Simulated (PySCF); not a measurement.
## Electronic structure of C$_{5}$H$_{11}$P (SMILES CP1CCCC1) in real space

The calculation's input:

```
{"job": {"kind": "uv", "xc": "wB97X-D", "basis": "def2-SVPD", "nstates": 8, "ntriplets": 3}, "charge": 0, "multiplicity": 1}
C      2.173783    -0.165862    -0.210466
P      0.907523    -0.030352     1.139594
C     -0.308179    -1.301342     0.503208
C     -1.177442    -0.616542    -0.545953
C     -1.459846     0.781457    -0.009121
C     -0.118277     1.369758     0.422418
H      1.714124    -0.215084    -1.195966
H      2.835493     0.697134    -0.159781
H      2.767715    -1.062448    -0.041052
H     -0.922090    -1.625206     1.347758
H      0.219220    -2.175417     0.118600
H     -0.640256    -0.543396    -1.493937
H     -2.099589    -1.172974    -0.722185
H     -1.943349     1.412818    -0.756576
H     -2.123658     0.705053     0.854635
H     -0.247406     2.156159     1.167742
H      0.415238     1.798275    -0.428830
```

Command:

```sh
OMP_NUM_THREADS=1 python probes_run.py task.json out
```

Geometry: GFN2-xTB.

The calculation used wB97X-D/def2-SVPD, SCF density, gas phase (PySCF 2.14.0).

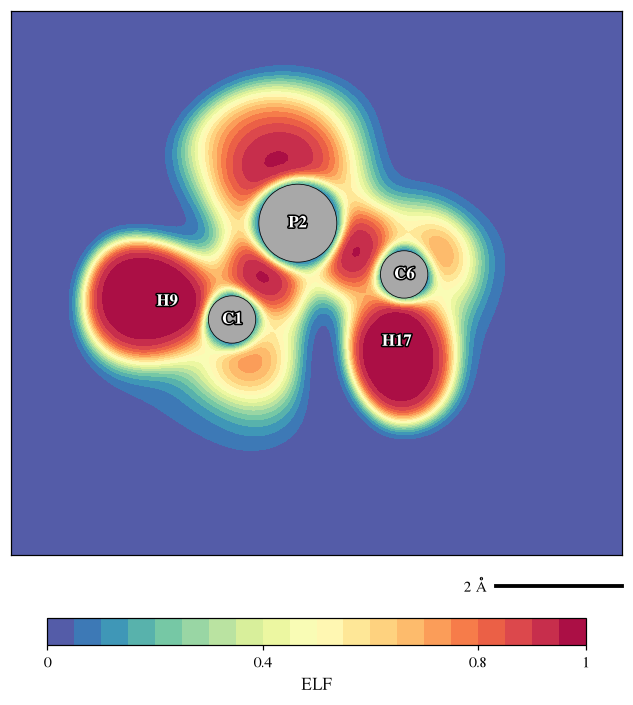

Figure 1. ELF on the plane of atoms C1, P2 and C6. Grey discs cover the atomic cores.

What do the fields say about this system?

Answer.
- The section cuts through C, P and H sites.
- C–P (1.86 Å): the ELF peaks at about 0.95 between the atoms (localised, covalent bonding).
- C–H (1.09 Å): the ELF climbs to about 1 towards the hydrogen, as it does in any bond to H (a covalent bond by its length).
- The ELF also peaks beside P2, away from the bonds: lone-pair regions.

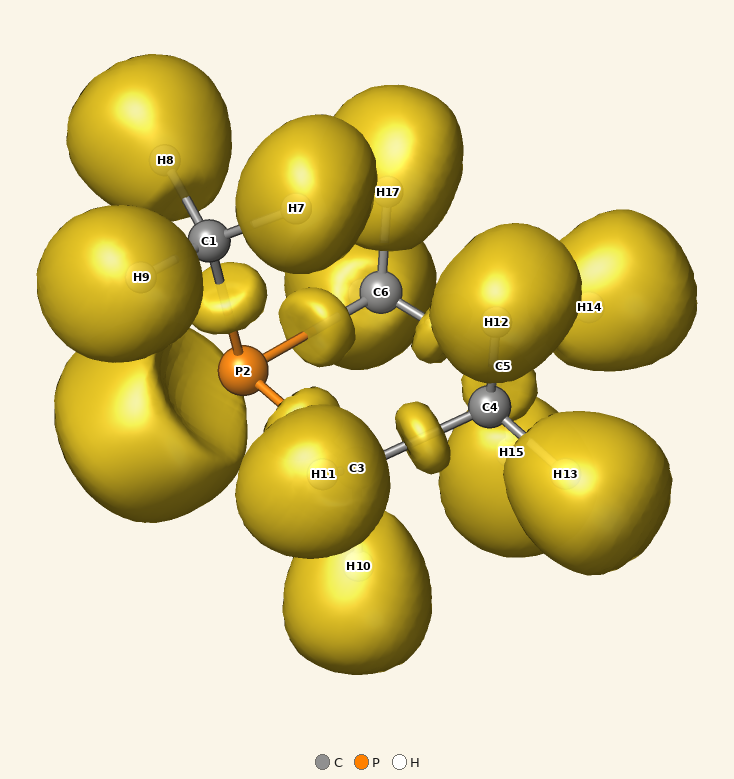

Figure 2. Isosurface of the electron localisation function at 0.85 (yellow), seen at an oblique angle. Core shells and regions of very low density are left out.

Identify the bonds, lone pairs and shells in this picture.

Answer. The surface consists of three regions between bonded C–C atoms (shared pairs), three regions between bonded C–P atoms (shared pairs), eleven regions around hydrogen nuclei and one lobe on P, pointing away from the bonds (lone pairs). Along the contacts the grid gives the following. C–C (1.52 Å): the ELF peaks at about 0.95 between the atoms: a covalent bond.

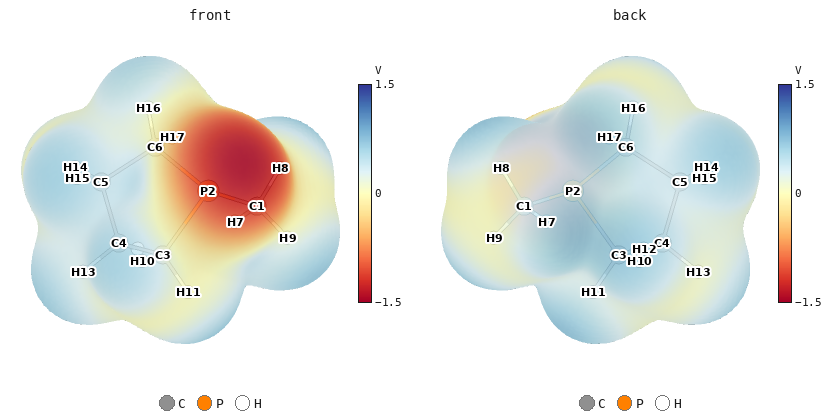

Figure 3. The molecular electrostatic potential painted on the density surface at 0.002 e/bohr³, seen from the front and from behind; red is negative and blue positive.

Which sites attract a positive test charge, and which a negative one?

Answer. A positive charge is drawn to the negative regions and a negative charge to the positive ones. The most negative region (about −1.4 V, or −32 kcal/mol for a unit charge) lies over P2, the most positive (about +0.8 V, or +18 kcal/mol for a unit charge) over H7 and H12.

What dipole moment does the calculation give?

Answer. Its dipole moment is 1.54 D.

Cost: the TDDFT wB97X-D/def2-SVPD run behind this (17 atoms in its input) took 43 s of wall time on one thread of Arm Neoverse V1, with a peak memory of 0.89 GiB. The host was shared, so the time is rough.
